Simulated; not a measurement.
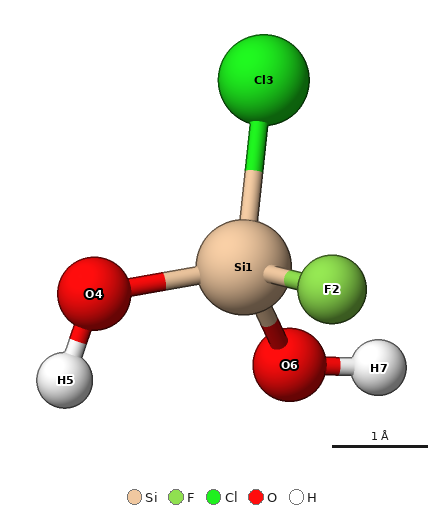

Fig. 1: The starting structure (ball-and-stick view, seen at a tilt; atoms are numbered from 1 in the order of the input). Bond lengths as drawn: Cl–Si 2.05 Å, F–Si 1.62 Å, H–O 0.96 to 0.97 Å and O–Si 1.63 to 1.64 Å.

# Run report: SiH2ClO2F, molecular dynamics (part 1 of 2)

SiH2ClO2F, computed with RKS B3LYP-D4/def2-SVP.

It belongs to a series of runs on one base structure; here: dynamics from the start. Figures and captions count atoms from 1; the log counts them from 0 in places.

**The program's output**
```
Engine: dft, aarch64-unknown-linux-gnu
Functional definition: B3LYP
  parameter a0 = 0.2
  parameter ax = 0.72
  parameter ac = 0.81
  exchange = (1 - a0 - ax)*slater_x + ax*b88_x + a0*exact_x
  correlation = (1 - ac)*vwn_rpa_c + ac*lyp_c
865 factors; integrals over basis functions are off by at most 4.3e-4 eV
mean field evaluation 1: about -27229.7394 eV, gradient 7.2e1 eV
mean field evaluation 2: about -27217.0588 eV, gradient 1.1e2 eV
mean field evaluation 4: about -27238.3616 eV, gradient 3.7e0 eV
mean field evaluation 8: about -27238.3873 eV, gradient 3.9e-2 eV
mean field -27238.38730507 eV, -1000.9922706193 hartree, gradient 2.9e-5 eV, S^2 0.000000; 0 other end points of the search recorded, 0 dependent functions left out
the calculation of the forces begins
reference -27238.38750150 eV, -1000.9922778380 hartree; 29, 29 occupied and 59, 59 virtual orbitals, 865 factors
md step     0: t =     0.00 fs  T =   300.0 K  F+E_penalty+E_count = -27238.66530472 eV  E_kin = 0.193890 eV  conserved = -27238.47141472 eV  (26 SCF iters)
these checks for a lower state are left out or cut short: starts, cluster_reference, orbital_swaps, neighbouring_geometries, increment
865 factors; integrals over basis functions are off by at most 4.3e-4 eV
mean field evaluation 16: about -27238.3818 eV, gradient 4.0e-1 eV
mean field -27238.38712390 eV, -1000.9922639615 hartree, gradient 1.7e-5 eV, S^2 0.000000; 0 other end points of the search recorded, 0 dependent functions left out
the calculation of the forces begins
reference -27238.38732032 eV, -1000.9922711796 hartree; 29, 29 occupied and 59, 59 virtual orbitals, 865 factors
md step     1: t =     0.25 fs  T =   299.8 K  F+E_penalty+E_count = -27238.66515011 eV  E_kin = 0.193736 eV  conserved = -27238.47141426 eV  (24 SCF iters)
[... from here on the SCF iterations and repeated set-up lines of each step are left out, up to the last step ...]
md step     2: t =     0.50 fs  T =   299.1 K  F+E_penalty+E_count = -27238.66469266 eV  E_kin = 0.193279 eV  conserved = -27238.47141338 eV  (23 SCF iters)
md step     3: t =     0.75 fs  T =   297.9 K  F+E_penalty+E_count = -27238.66394607 eV  E_kin = 0.192534 eV  conserved = -27238.47141220 eV  (23 SCF iters)
md step     4: t =     1.00 fs  T =   296.3 K  F+E_penalty+E_count = -27238.66292956 eV  E_kin = 0.191519 eV  conserved = -27238.47141082 eV  (23 SCF iters)
md step     5: t =     1.25 fs  T =   294.4 K  F+E_penalty+E_count = -27238.66166589 eV  E_kin = 0.190257 eV  conserved = -27238.47140938 eV  (24 SCF iters)
md step     6: t =     1.50 fs  T =   292.1 K  F+E_penalty+E_count = -27238.66017932 eV  E_kin = 0.188771 eV  conserved = -27238.47140800 eV  (24 SCF iters)
md step     7: t =     1.75 fs  T =   289.5 K  F+E_penalty+E_count = -27238.65849359 eV  E_kin = 0.187087 eV  conserved = -27238.47140678 eV  (23 SCF iters)
md step     8: t =     2.00 fs  T =   286.6 K  F+E_penalty+E_count = -27238.65663027 eV  E_kin = 0.185224 eV  conserved = -27238.47140579 eV  (23 SCF iters)
md step     9: t =     2.25 fs  T =   283.5 K  F+E_penalty+E_count = -27238.65460763 eV  E_kin = 0.183203 eV  conserved = -27238.47140505 eV  (23 SCF iters)
md step    10: t =     2.50 fs  T =   280.1 K  F+E_penalty+E_count = -27238.65244001 eV  E_kin = 0.181035 eV  conserved = -27238.47140457 eV  (24 SCF iters)
md step    11: t =     2.75 fs  T =   276.5 K  F+E_penalty+E_count = -27238.65013787 eV  E_kin = 0.178734 eV  conserved = -27238.47140429 eV  (23 SCF iters)
md step    12: t =     3.00 fs  T =   272.8 K  F+E_penalty+E_count = -27238.64770841 eV  E_kin = 0.176304 eV  conserved = -27238.47140414 eV  (23 SCF iters)
md step    13: t =     3.25 fs  T =   268.8 K  F+E_penalty+E_count = -27238.64515670 eV  E_kin = 0.173753 eV  conserved = -27238.47140402 eV  (24 SCF iters)
md step    14: t =     3.50 fs  T =   264.7 K  F+E_penalty+E_count = -27238.64248713 eV  E_kin = 0.171083 eV  conserved = -27238.47140383 eV  (24 SCF iters)
md step    15: t =     3.75 fs  T =   260.4 K  F+E_penalty+E_count = -27238.63970533 eV  E_kin = 0.168302 eV  conserved = -27238.47140364 eV  (23 SCF iters)
md step    16: t =     4.00 fs  T =   255.9 K  F+E_penalty+E_count = -27238.63681903 eV  E_kin = 0.165416 eV  conserved = -27238.47140298 eV  (24 SCF iters)
md step    17: t =     4.25 fs  T =   251.3 K  F+E_penalty+E_count = -27238.63384066 eV  E_kin = 0.162439 eV  conserved = -27238.47140199 eV  (23 SCF iters)
md step    18: t =     4.50 fs  T =   246.6 K  F+E_penalty+E_count = -27238.63078751 eV  E_kin = 0.159387 eV  conserved = -27238.47140062 eV  (23 SCF iters)
md step    19: t =     4.75 fs  T =   241.8 K  F+E_penalty+E_count = -27238.62768235 eV  E_kin = 0.156283 eV  conserved = -27238.47139890 eV  (23 SCF iters)
md step    20: t =     5.00 fs  T =   237.0 K  F+E_penalty+E_count = -27238.62455296 eV  E_kin = 0.153156 eV  conserved = -27238.47139690 eV  (24 SCF iters)
md step    21: t =     5.25 fs  T =   232.1 K  F+E_penalty+E_count = -27238.62143104 eV  E_kin = 0.150036 eV  conserved = -27238.47139474 eV  (24 SCF iters)
md step    22: t =     5.50 fs  T =   227.4 K  F+E_penalty+E_count = -27238.61835036 eV  E_kin = 0.146958 eV  conserved = -27238.47139261 eV  (26 SCF iters)
md step    23: t =     5.75 fs  T =   222.7 K  F+E_penalty+E_count = -27238.61534427 eV  E_kin = 0.143954 eV  conserved = -27238.47139050 eV  (24 SCF iters)
md step    24: t =     6.00 fs  T =   218.3 K  F+E_penalty+E_count = -27238.61244375 eV  E_kin = 0.141055 eV  conserved = -27238.47138876 eV  (23 SCF iters)
md step    25: t =     6.25 fs  T =   214.0 K  F+E_penalty+E_count = -27238.60967450 eV  E_kin = 0.138287 eV  conserved = -27238.47138744 eV  (23 SCF iters)
md step    26: t =     6.50 fs  T =   209.9 K  F+E_penalty+E_count = -27238.60705550 eV  E_kin = 0.135669 eV  conserved = -27238.47138658 eV  (23 SCF iters)
md step    27: t =     6.75 fs  T =   206.1 K  F+E_penalty+E_count = -27238.60459797 eV  E_kin = 0.133212 eV  conserved = -27238.47138621 eV  (23 SCF iters)
md step    28: t =     7.00 fs  T =   202.6 K  F+E_penalty+E_count = -27238.60230533 eV  E_kin = 0.130919 eV  conserved = -27238.47138626 eV  (23 SCF iters)
md step    29: t =     7.25 fs  T =   199.3 K  F+E_penalty+E_count = -27238.60017424 eV  E_kin = 0.128788 eV  conserved = -27238.47138661 eV  (23 SCF iters)
md step    30: t =     7.50 fs  T =   196.2 K  F+E_penalty+E_count = -27238.59819639 eV  E_kin = 0.126809 eV  conserved = -27238.47138714 eV  (23 SCF iters)
md step    31: t =     7.75 fs  T =   193.4 K  F+E_penalty+E_count = -27238.59636093 eV  E_kin = 0.124973 eV  conserved = -27238.47138775 eV  (23 SCF iters)
md step    32: t =     8.00 fs  T =   190.7 K  F+E_penalty+E_count = -27238.59465676 eV  E_kin = 0.123269 eV  conserved = -27238.47138813 eV  (23 SCF iters)
md step    33: t =     8.25 fs  T =   188.3 K  F+E_penalty+E_count = -27238.59307540 eV  E_kin = 0.121687 eV  conserved = -27238.47138828 eV  (23 SCF iters)
md step    34: t =     8.50 fs  T =   186.0 K  F+E_penalty+E_count = -27238.59161237 eV  E_kin = 0.120224 eV  conserved = -27238.47138813 eV  (23 SCF iters)
md step    35: t =     8.75 fs  T =   183.9 K  F+E_penalty+E_count = -27238.59026833 eV  E_kin = 0.118881 eV  conserved = -27238.47138768 eV  (23 SCF iters)
md step    36: t =     9.00 fs  T =   182.1 K  F+E_penalty+E_count = -27238.58904924 eV  E_kin = 0.117662 eV  conserved = -27238.47138697 eV  (24 SCF iters)
md step    37: t =     9.25 fs  T =   180.4 K  F+E_penalty+E_count = -27238.58796552 eV  E_kin = 0.116579 eV  conserved = -27238.47138610 eV  (23 SCF iters)
md step    38: t =     9.50 fs  T =   178.9 K  F+E_penalty+E_count = -27238.58703061 eV  E_kin = 0.115645 eV  conserved = -27238.47138519 eV  (24 SCF iters)
md step    39: t =     9.75 fs  T =   177.7 K  F+E_penalty+E_count = -27238.58625902 eV  E_kin = 0.114875 eV  conserved = -27238.47138439 eV  (23 SCF iters)
md step    40: t =    10.00 fs  T =   176.8 K  F+E_penalty+E_count = -27238.58566414 eV  E_kin = 0.114280 eV  conserved = -27238.47138381 eV  (23 SCF iters)
md step    41: t =    10.25 fs  T =   176.2 K  F+E_penalty+E_count = -27238.58525622 eV  E_kin = 0.113873 eV  conserved = -27238.47138356 eV  (24 SCF iters)
md step    42: t =    10.50 fs  T =   175.9 K  F+E_penalty+E_count = -27238.58504063 eV  E_kin = 0.113657 eV  conserved = -27238.47138371 eV  (24 SCF iters)
md step    43: t =    10.75 fs  T =   175.8 K  F+E_penalty+E_count = -27238.58501663 eV  E_kin = 0.113632 eV  conserved = -27238.47138426 eV  (24 SCF iters)
md step    44: t =    11.00 fs  T =   176.1 K  F+E_penalty+E_count = -27238.58517703 eV  E_kin = 0.113792 eV  conserved = -27238.47138525 eV  (24 SCF iters)
md step    45: t =    11.25 fs  T =   176.6 K  F+E_penalty+E_count = -27238.58550808 eV  E_kin = 0.114121 eV  conserved = -27238.47138660 eV  (26 SCF iters)
md step    46: t =    11.50 fs  T =   177.3 K  F+E_penalty+E_count = -27238.58599052 eV  E_kin = 0.114602 eV  conserved = -27238.47138821 eV  (24 SCF iters)
md step    47: t =    11.75 fs  T =   178.3 K  F+E_penalty+E_count = -27238.58660091 eV  E_kin = 0.115211 eV  conserved = -27238.47138996 eV  (23 SCF iters)
md step    48: t =    12.00 fs  T =   179.4 K  F+E_penalty+E_count = -27238.58731348 eV  E_kin = 0.115922 eV  conserved = -27238.47139172 eV  (23 SCF iters)
md step    49: t =    12.25 fs  T =   180.6 K  F+E_penalty+E_count = -27238.58810218 eV  E_kin = 0.116709 eV  conserved = -27238.47139336 eV  (24 SCF iters)
md step    50: t =    12.50 fs  T =   181.9 K  F+E_penalty+E_count = -27238.58894277 eV  E_kin = 0.117548 eV  conserved = -27238.47139475 eV  (24 SCF iters)
md step    51: t =    12.75 fs  T =   183.2 K  F+E_penalty+E_count = -27238.58981455 eV  E_kin = 0.118419 eV  conserved = -27238.47139582 eV  (24 SCF iters)
md step    52: t =    13.00 fs  T =   184.6 K  F+E_penalty+E_count = -27238.59070179 eV  E_kin = 0.119305 eV  conserved = -27238.47139650 eV  (23 SCF iters)
md step    53: t =    13.25 fs  T =   186.0 K  F+E_penalty+E_count = -27238.59159436 eV  E_kin = 0.120198 eV  conserved = -27238.47139682 eV  (23 SCF iters)
md step    54: t =    13.50 fs  T =   187.4 K  F+E_penalty+E_count = -27238.59248761 eV  E_kin = 0.121091 eV  conserved = -27238.47139682 eV  (23 SCF iters)
md step    55: t =    13.75 fs  T =   188.7 K  F+E_penalty+E_count = -27238.59338149 eV  E_kin = 0.121985 eV  conserved = -27238.47139661 eV  (23 SCF iters)
md step    56: t =    14.00 fs  T =   190.1 K  F+E_penalty+E_count = -27238.59427890 eV  E_kin = 0.122883 eV  conserved = -27238.47139632 eV  (23 SCF iters)
md step    57: t =    14.25 fs  T =   191.5 K  F+E_penalty+E_count = -27238.59518355 eV  E_kin = 0.123787 eV  conserved = -27238.47139611 eV  (23 SCF iters)
md step    58: t =    14.50 fs  T =   192.9 K  F+E_penalty+E_count = -27238.59609764 eV  E_kin = 0.124702 eV  conserved = -27238.47139611 eV  (23 SCF iters)
md step    59: t =    14.75 fs  T =   194.4 K  F+E_penalty+E_count = -27238.59701961 eV  E_kin = 0.125623 eV  conserved = -27238.47139643 eV  (23 SCF iters)
md step    60: t =    15.00 fs  T =   195.8 K  F+E_penalty+E_count = -27238.59794256 eV  E_kin = 0.126545 eV  conserved = -27238.47139715 eV  (23 SCF iters)
md step    61: t =    15.25 fs  T =   197.2 K  F+E_penalty+E_count = -27238.59885330 eV  E_kin = 0.127455 eV  conserved = -27238.47139824 eV  (23 SCF iters)
md step    62: t =    15.50 fs  T =   198.6 K  F+E_penalty+E_count = -27238.59973250 eV  E_kin = 0.128333 eV  conserved = -27238.47139960 eV  (23 SCF iters)
md step    63: t =    15.75 fs  T =   199.8 K  F+E_penalty+E_count = -27238.60055600 eV  E_kin = 0.129155 eV  conserved = -27238.47140119 eV  (23 SCF iters)
md step    64: t =    16.00 fs  T =   201.0 K  F+E_penalty+E_count = -27238.60129663 eV  E_kin = 0.129894 eV  conserved = -27238.47140280 eV  (23 SCF iters)
md step    65: t =    16.25 fs  T =   202.0 K  F+E_penalty+E_count = -27238.60192696 eV  E_kin = 0.130523 eV  conserved = -27238.47140426 eV  (23 SCF iters)
md step    66: t =    16.50 fs  T =   202.7 K  F+E_penalty+E_count = -27238.60242211 eV  E_kin = 0.131017 eV  conserved = -27238.47140540 eV  (23 SCF iters)
md step    67: t =    16.75 fs  T =   203.2 K  F+E_penalty+E_count = -27238.60276235 eV  E_kin = 0.131356 eV  conserved = -27238.47140611 eV  (23 SCF iters)
md step    68: t =    17.00 fs  T =   203.5 K  F+E_penalty+E_count = -27238.60293508 eV  E_kin = 0.131529 eV  conserved = -27238.47140632 eV  (26 SCF iters)
md step    69: t =    17.25 fs  T =   203.5 K  F+E_penalty+E_count = -27238.60293606 eV  E_kin = 0.131530 eV  conserved = -27238.47140601 eV  (22 SCF iters)
md step    70: t =    17.50 fs  T =   203.3 K  F+E_penalty+E_count = -27238.60276948 eV  E_kin = 0.131364 eV  conserved = -27238.47140524 eV  (23 SCF iters)
md step    71: t =    17.75 fs  T =   202.8 K  F+E_penalty+E_count = -27238.60244725 eV  E_kin = 0.131043 eV  conserved = -27238.47140411 eV  (22 SCF iters)
md step    72: t =    18.00 fs  T =   202.0 K  F+E_penalty+E_count = -27238.60198734 eV  E_kin = 0.130585 eV  conserved = -27238.47140276 eV  (23 SCF iters)
md step    73: t =    18.25 fs  T =   201.2 K  F+E_penalty+E_count = -27238.60141165 eV  E_kin = 0.130010 eV  conserved = -27238.47140134 eV  (23 SCF iters)
md step    74: t =    18.50 fs  T =   200.1 K  F+E_penalty+E_count = -27238.60074356 eV  E_kin = 0.129344 eV  conserved = -27238.47140000 eV  (23 SCF iters)
md step    75: t =    18.75 fs  T =   199.0 K  F+E_penalty+E_count = -27238.60000562 eV  E_kin = 0.128607 eV  conserved = -27238.47139885 eV  (23 SCF iters)
md step    76: t =    19.00 fs  T =   197.8 K  F+E_penalty+E_count = -27238.59921751 eV  E_kin = 0.127820 eV  conserved = -27238.47139798 eV  (23 SCF iters)
md step    77: t =    19.25 fs  T =   196.5 K  F+E_penalty+E_count = -27238.59839465 eV  E_kin = 0.126997 eV  conserved = -27238.47139745 eV  (23 SCF iters)
md step    78: t =    19.50 fs  T =   195.2 K  F+E_penalty+E_count = -27238.59754739 eV  E_kin = 0.126150 eV  conserved = -27238.47139724 eV  (23 SCF iters)
md step    79: t =    19.75 fs  T =   193.8 K  F+E_penalty+E_count = -27238.59668101 eV  E_kin = 0.125284 eV  conserved = -27238.47139730 eV  (23 SCF iters)
md step    80: t =    20.00 fs  T =   192.5 K  F+E_penalty+E_count = -27238.59579645 eV  E_kin = 0.124399 eV  conserved = -27238.47139756 eV  (23 SCF iters)
md step    81: t =    20.25 fs  T =   191.1 K  F+E_penalty+E_count = -27238.59489155 eV  E_kin = 0.123494 eV  conserved = -27238.47139790 eV  (23 SCF iters)
md step    82: t =    20.50 fs  T =   189.6 K  F+E_penalty+E_count = -27238.59396283 eV  E_kin = 0.122565 eV  conserved = -27238.47139818 eV  (23 SCF iters)
md step    83: t =    20.75 fs  T =   188.2 K  F+E_penalty+E_count = -27238.59300745 eV  E_kin = 0.121609 eV  conserved = -27238.47139829 eV  (23 SCF iters)
md step    84: t =    21.00 fs  T =   186.6 K  F+E_penalty+E_count = -27238.59202517 eV  E_kin = 0.120627 eV  conserved = -27238.47139811 eV  (23 SCF iters)
md step    85: t =    21.25 fs  T =   185.1 K  F+E_penalty+E_count = -27238.59102003 eV  E_kin = 0.119622 eV  conserved = -27238.47139757 eV  (24 SCF iters)
md step    86: t =    21.50 fs  T =   183.5 K  F+E_penalty+E_count = -27238.59000162 eV  E_kin = 0.118605 eV  conserved = -27238.47139663 eV  (24 SCF iters)
md step    87: t =    21.75 fs  T =   181.9 K  F+E_penalty+E_count = -27238.58898558 eV  E_kin = 0.117590 eV  conserved = -27238.47139530 eV  (24 SCF iters)
md step    88: t =    22.00 fs  T =   180.4 K  F+E_penalty+E_count = -27238.58799337 eV  E_kin = 0.116600 eV  conserved = -27238.47139365 eV  (23 SCF iters)
md step    89: t =    22.25 fs  T =   179.0 K  F+E_penalty+E_count = -27238.58705123 eV  E_kin = 0.115659 eV  conserved = -27238.47139183 eV  (24 SCF iters)
md step    90: t =    22.50 fs  T =   177.6 K  F+E_penalty+E_count = -27238.58618816 eV  E_kin = 0.114798 eV  conserved = -27238.47138992 eV  (23 SCF iters)
md step    91: t =    22.75 fs  T =   176.5 K  F+E_penalty+E_count = -27238.58543379 eV  E_kin = 0.114046 eV  conserved = -27238.47138812 eV  (26 SCF iters)
md step    92: t =    23.00 fs  T =   175.5 K  F+E_penalty+E_count = -27238.58481555 eV  E_kin = 0.113429 eV  conserved = -27238.47138661 eV  (24 SCF iters)
md step    93: t =    23.25 fs  T =   174.8 K  F+E_penalty+E_count = -27238.58435612 eV  E_kin = 0.112971 eV  conserved = -27238.47138551 eV  (24 SCF iters)
md step    94: t =    23.50 fs  T =   174.4 K  F+E_penalty+E_count = -27238.58407137 eV  E_kin = 0.112686 eV  conserved = -27238.47138492 eV  (23 SCF iters)
md step    95: t =    23.75 fs  T =   174.2 K  F+E_penalty+E_count = -27238.58396897 eV  E_kin = 0.112584 eV  conserved = -27238.47138486 eV  (23 SCF iters)
md step    96: t =    24.00 fs  T =   174.3 K  F+E_penalty+E_count = -27238.58404807 eV  E_kin = 0.112663 eV  conserved = -27238.47138528 eV  (23 SCF iters)
md step    97: t =    24.25 fs  T =   174.7 K  F+E_penalty+E_count = -27238.58430000 eV  E_kin = 0.112914 eV  conserved = -27238.47138609 eV  (23 SCF iters)
md step    98: t =    24.50 fs  T =   175.3 K  F+E_penalty+E_count = -27238.58470994 eV  E_kin = 0.113323 eV  conserved = -27238.47138714 eV  (23 SCF iters)
md step    99: t =    24.75 fs  T =   176.2 K  F+E_penalty+E_count = -27238.58525922 eV  E_kin = 0.113871 eV  conserved = -27238.47138826 eV  (24 SCF iters)
md step   100: t =    25.00 fs  T =   177.2 K  F+E_penalty+E_count = -27238.58592809 eV  E_kin = 0.114539 eV  conserved = -27238.47138929 eV  (23 SCF iters)
md step   101: t =    25.25 fs  T =   178.4 K  F+E_penalty+E_count = -27238.58669833 eV  E_kin = 0.115308 eV  conserved = -27238.47139010 eV  (24 SCF iters)
md step   102: t =    25.50 fs  T =   179.7 K  F+E_penalty+E_count = -27238.58755534 eV  E_kin = 0.116165 eV  conserved = -27238.47139060 eV  (23 SCF iters)
md step   103: t =    25.75 fs  T =   181.2 K  F+E_penalty+E_count = -27238.58848964 eV  E_kin = 0.117099 eV  conserved = -27238.47139076 eV  (23 SCF iters)
md step   104: t =    26.00 fs  T =   182.7 K  F+E_penalty+E_count = -27238.58949732 eV  E_kin = 0.118107 eV  conserved = -27238.47139062 eV  (23 SCF iters)
md step   105: t =    26.25 fs  T =   184.4 K  F+E_penalty+E_count = -27238.59057956 eV  E_kin = 0.119189 eV  conserved = -27238.47139026 eV  (23 SCF iters)
md step   106: t =    26.50 fs  T =   186.2 K  F+E_penalty+E_count = -27238.59174137 eV  E_kin = 0.120352 eV  conserved = -27238.47138981 eV  (23 SCF iters)
md step   107: t =    26.75 fs  T =   188.1 K  F+E_penalty+E_count = -27238.59298967 eV  E_kin = 0.121600 eV  conserved = -27238.47138940 eV  (23 SCF iters)
md step   108: t =    27.00 fs  T =   190.2 K  F+E_penalty+E_count = -27238.59433106 eV  E_kin = 0.122942 eV  conserved = -27238.47138917 eV  (23 SCF iters)
md step   109: t =    27.25 fs  T =   192.4 K  F+E_penalty+E_count = -27238.59576966 eV  E_kin = 0.124380 eV  conserved = -27238.47138925 eV  (23 SCF iters)
md step   110: t =    27.50 fs  T =   194.8 K  F+E_penalty+E_count = -27238.59730514 eV  E_kin = 0.125915 eV  conserved = -27238.47138971 eV  (23 SCF iters)
md step   111: t =    27.75 fs  T =   197.3 K  F+E_penalty+E_count = -27238.59893135 eV  E_kin = 0.127541 eV  conserved = -27238.47139060 eV  (23 SCF iters)
md step   112: t =    28.00 fs  T =   200.0 K  F+E_penalty+E_count = -27238.60063562 eV  E_kin = 0.129244 eV  conserved = -27238.47139193 eV  (23 SCF iters)
md step   113: t =    28.25 fs  T =   202.7 K  F+E_penalty+E_count = -27238.60239870 eV  E_kin = 0.131005 eV  conserved = -27238.47139362 eV  (23 SCF iters)
md step   114: t =    28.50 fs  T =   205.5 K  F+E_penalty+E_count = -27238.60419561 eV  E_kin = 0.132800 eV  conserved = -27238.47139558 eV  (26 SCF iters)
md step   115: t =    28.75 fs  T =   208.3 K  F+E_penalty+E_count = -27238.60599701 eV  E_kin = 0.134599 eV  conserved = -27238.47139771 eV  (23 SCF iters)
md step   116: t =    29.00 fs  T =   211.0 K  F+E_penalty+E_count = -27238.60777103 eV  E_kin = 0.136371 eV  conserved = -27238.47139984 eV  (23 SCF iters)
md step   117: t =    29.25 fs  T =   213.7 K  F+E_penalty+E_count = -27238.60948552 eV  E_kin = 0.138084 eV  conserved = -27238.47140185 eV  (23 SCF iters)
md step   118: t =    29.50 fs  T =   216.2 K  F+E_penalty+E_count = -27238.61111018 eV  E_kin = 0.139707 eV  conserved = -27238.47140360 eV  (23 SCF iters)
md step   119: t =    29.75 fs  T =   218.5 K  F+E_penalty+E_count = -27238.61261871 eV  E_kin = 0.141214 eV  conserved = -27238.47140498 eV  (23 SCF iters)
```

The B3LYP-D4/def2-SVP dynamics run behind this (7 atoms in its input) took 8.4 min on one thread of Arm Neoverse V1, with a peak memory of 0.17 GiB. Command: `dft run input.yaml --threads 1 --pin off --max-ram 2048MiB --backend cpu --events-out ev --progress --plain --runs-dir out`. The host was shared with other jobs. The program was a development build.
